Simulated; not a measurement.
**ClFGeH₂: density, localisation and related maps**

Input

```
crystal:
  periodic: [false, false, false]
  atoms:
    - { symbol: Ge, position_ang: [0.0, 0.0, 0.0] }
    - { symbol: Cl, position_ang: [1.3501, 0.0, 2.0083] }
    - { symbol: H, position_ang: [1.741, 0.0, 0.178] }
    - { symbol: H, position_ang: [-0.73, 1.2648, -0.5162] }
    - { symbol: F, position_ang: [-0.7913, -1.3709, -0.5594] }
basis:
  gaussian: { orbitals: def2-SVP }
hamiltonian:
  xc: pbe0
  dispersion: d4
relax:
  f_tol: 0.15
  max_steps: 25
  restrain:
    - { distance: [1, 2], at: 2.57, k: 30.0 }
    - { distance: [0, 1], at: 2.22, k: 30.0 }
    - { distance: [0, 2], at: 1.55, k: 30.0 }
output:
  orbitals: {}
```

Command:

```sh
dft run input.yaml --threads 1 --pin off --max-ram 2048MiB --backend cpu --events-out ev --progress --plain --runs-dir out
```

The fields are those of the run's last geometry, not of the input's.

Not at a stationary point (largest force 1.3 eV/Å).

Computed with RKS PBE0-D4/def2-SVP.

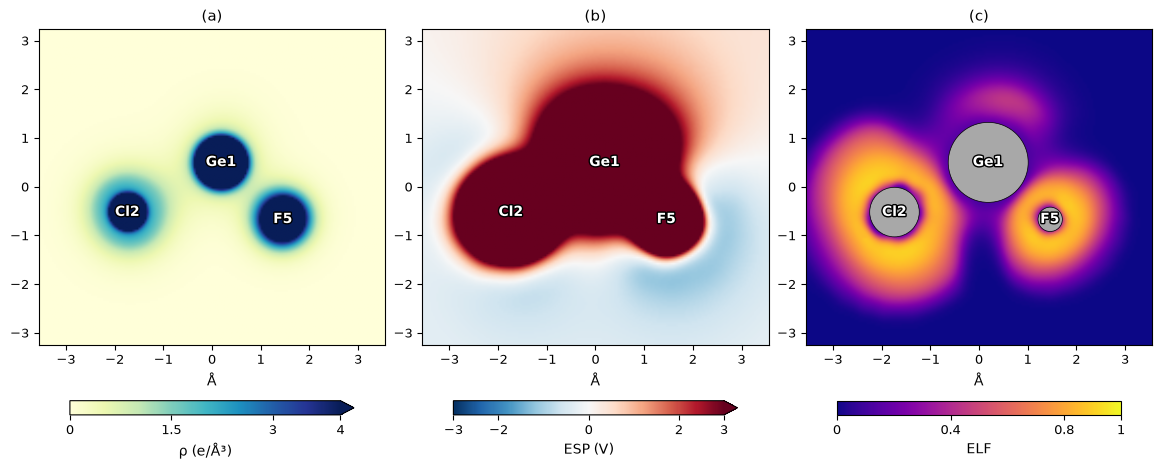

Figure 1. (a) total electron density; (b) electrostatic potential; (c) ELF on the plane of atoms Cl2, Ge1 and F5. Grey discs cover the atomic cores in the ELF map.

> What does the map show?

- Atoms in the plane: Ge, Cl and F.
- Ge–F (1.73 Å): ρ is about 0.94 e/Å³ halfway; the ELF peaks at about 0.80 in the valence shell of F, 0.5 Å from its nucleus, and is about 0.25 at the midpoint.
- Ge–Cl (2.18 Å): ρ is about 0.7 e/Å³ halfway; the ELF peaks at about 0.85 in the valence shell of Cl, 0.9 Å from its nucleus, and is about 0.65 at the midpoint.
- The ELF also peaks beside Cl2 and F5, away from the bonds: lone-pair regions.
- In this plane, outside the dense part of the molecule, the potential is most negative (−1.2 V) near F5.

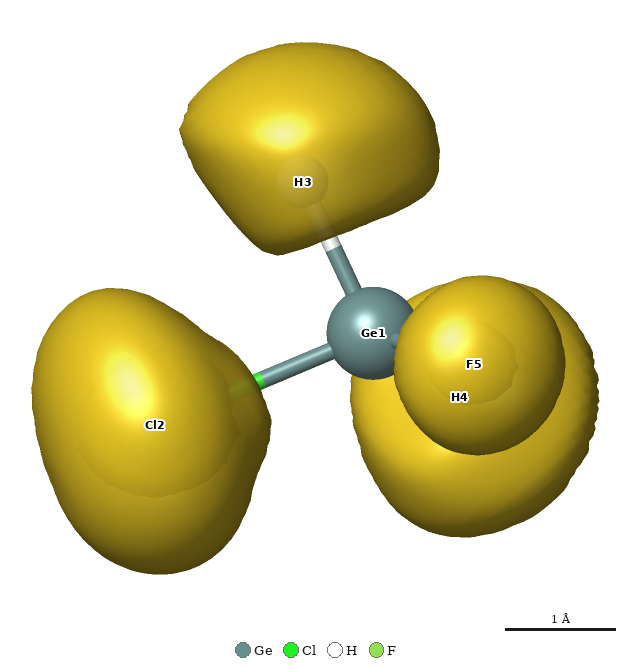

Figure 2. Isosurface of the ELF at 0.75 (yellow), seen from one side. Core shells and regions of very low density are left out.

> Identify the bonds, lone pairs and shells in this picture.

The surface consists of two regions around hydrogen nuclei, one region wrapped around Cl (its valence shell) and one region wrapped around F (its valence shell).

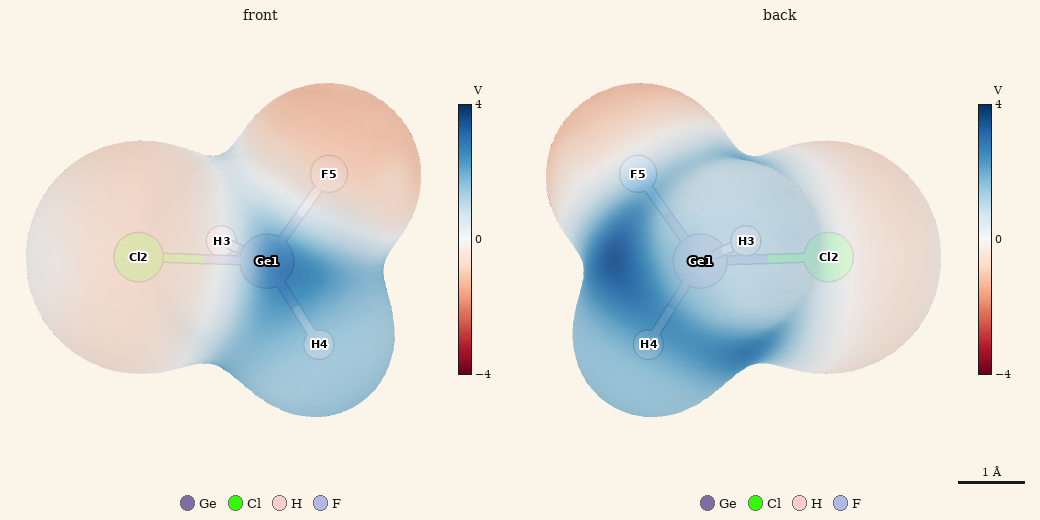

Figure 3. The molecular electrostatic potential painted on the density surface at 0.004 e/bohr³, seen from the front and from behind; the colour scale runs from red (negative) to blue (positive).

> Where is the surface potential most negative and most positive?

The most negative region (about −1.2 V) lies over F5, the most positive (about +3.3 V) over Ge1.

Timing: the PBE0-D4/def2-SVP relaxation behind this (5 atoms in its input) took 15 s (wall time) on one thread of Arm Neoverse V2, with a peak memory of 0.14 GiB. The host was shared with other jobs. The program was a development build.
